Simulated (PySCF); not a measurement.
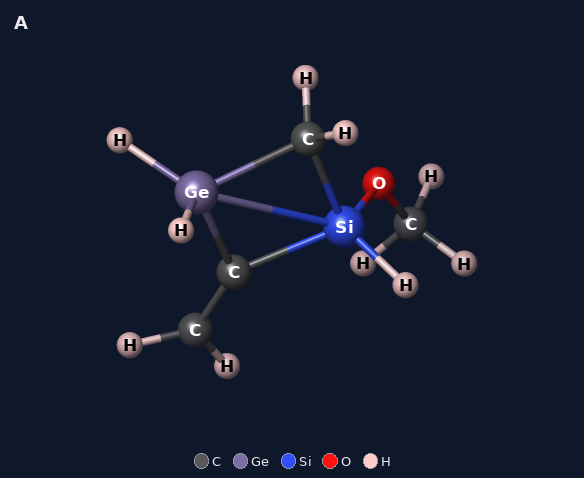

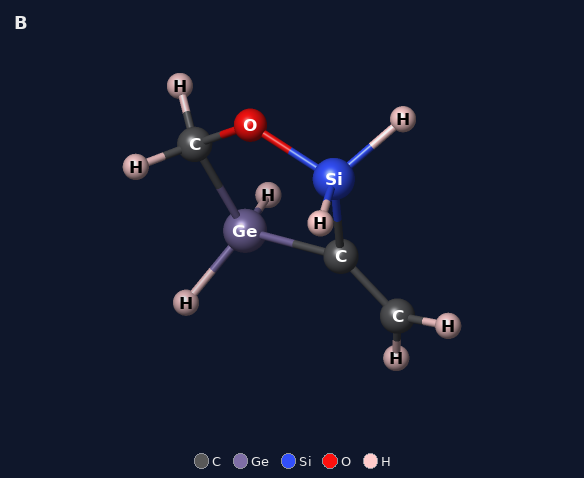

Two related species, optimised with GFN2-xTB; properties computed with PySCF 2.14.0. Both: charge 0, singlet.

Question: What are A and B?

Answer: A is C4H10GeOSi, B is C3H8GeOSi.

Compare them. With PBE0/def2-SVPD: dipole moment (D), HOMO–LUMO gap (eV), HOMO energy (Kohn–Sham orbital) (eV), lowest vertical singlet excitation (eV), mean static polarisability (bohr³). With GFN2-xTB: mean Si–C length (Å), mean Si–H length (Å), mean Si–O length (Å).

```json
{"quantity": "dipole moment (D)", "A": "1.28", "B": "1.25"}
{"quantity": "HOMO–LUMO gap (eV)", "A": "6.24", "B": "6.52"}
{"quantity": "HOMO energy (Kohn–Sham orbital) (eV)", "A": "−7.23", "B": "−7.51"}
{"quantity": "lowest vertical singlet excitation (eV)", "A": "4.67", "B": "4.98"}
{"quantity": "mean static polarisability (bohr³)", "A": "106.6", "B": "92.4"}
{"quantity": "mean Si–C length (Å)", "A": "1.905", "B": "1.896"}
{"quantity": "mean Si–H length (Å)", "A": "1.469", "B": "1.462"}
{"quantity": "mean Si–O length (Å)", "A": "1.621", "B": "1.622"}
```

Each is one conformer, and no frequency run is at hand to confirm it as a minimum.

The geometry is semi-empirical. Around Ge, Si such bond lengths and angles can be off by a tenth of an ångström or more and by several degrees, and values that hang on the shape move with them.

Run times: of two timed runs behind this (TDDFT PBE0/def2-SVPD; inputs of 14 to 17 atoms), the shorter needed 78 s of wall time and the longer 2 min, on one thread of Arm Neoverse N1. The hosts were shared with other jobs.
